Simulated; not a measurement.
Two G0W0 runs on Zr2CO2/Zr2CO2 (MXene bilayer).

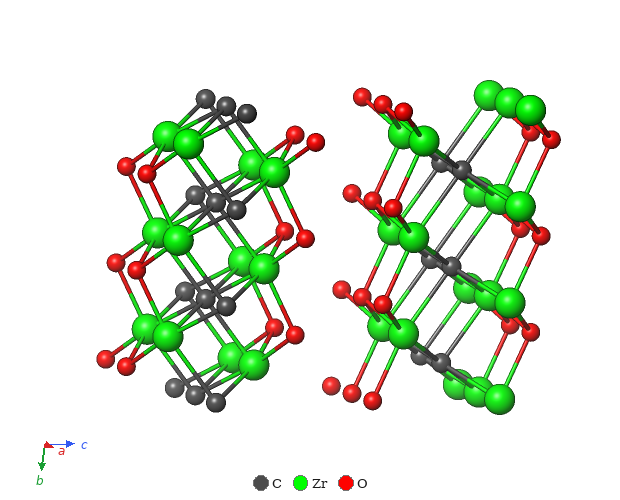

The structure (carbon dark grey, zirconium green, oxygen red). Bonds to atoms that aren't drawn are left out. 2×3×1 cells are drawn. Some periodic images of atoms are drawn too.

The cell holds 10 atoms: 2 C, 4 Zr and 4 O. Its edges and angles: a = 3.267 Å, b = 3.267 Å, c = 45.800 Å, α = 90.0°, β = 90.0°, γ = 120.0°. Regions: layer 1 (Zr2CO2), 5 atoms (1 C, 2 Zr and 2 O); layer 2 (Zr2CO2), 5 atoms (1 C, 2 Zr and 2 O). Vacuum lies along c.

```xyz
10
Lattice="3.2673 0.0000 0.0000 -1.6336 2.8295 0.0000 0.0000 0.0000 45.8000" Properties=species:S:1:pos:R:3
C     0.0000    0.0000   19.5221
Zr    0.0000    1.8864   20.9024
Zr    1.6336    0.9432   18.1428
O     1.6336    0.9432   21.7925
O     0.0000    1.8864   17.2480
C     0.0000    1.8864   26.2778
Zr    0.0000    0.0000   27.6574
Zr    1.6336    0.9432   24.8971
O     1.6336    0.9432   28.5520
O     0.0000    0.0000   24.0154
```

The structure was relaxed with LDA. The runs that relaxed it are not among those shown.

The first (start LDA, 6×6×1 mesh, 392 empty bands, screening to 55 eV, PAW set soft_1 files; 8 threads of Arm Neoverse V2, shared host) gave, on its mesh: starting gap 0.47 eV, G0W0 gap 1.13 eV, mean of 1 + 4πα/V (set by the cell height) 3.78, 3.2 min.

**Question.** The second changes empty bands from 392 to 157 and screening cutoff (eV) from 55.0 to 30. What does it give?

It gave: starting gap 0.47 eV, G0W0 gap 1.04 eV, mean of 1 + 4πα/V (set by the cell height) 3.79, 46 s. The G0W0 gap moves by −0.09 eV, +0.00 eV from the start and −0.09 eV from the correction. Σc changes by +0.27 eV at the valence top and +0.18 eV at the conduction bottom, and Σx − Vxc between them by +0.00 eV.

Limits: not at the basis limit; coarse mesh for a sheet; no spin-orbit coupling.

[Paths, hosts, dates, memory and timing lines, banners, echoed tables and standing remarks are left out of the program output.]

[Logs are printed without paths, hosts, clocks, repeated set-up lines and the standing remarks that a program may print on its own settings, such as how far it seeks lower states.]

[Runs of the session that timed out or met a known fault of the program may be left out.]

[Cells called generated may have been cut or substituted from an entry of the Crystallography Open Database or the Materials Project.]

[Hosts, paths, dates, database ids (printed as entryN), source tags and the programs' standing remarks are cut or masked in the printed files.]
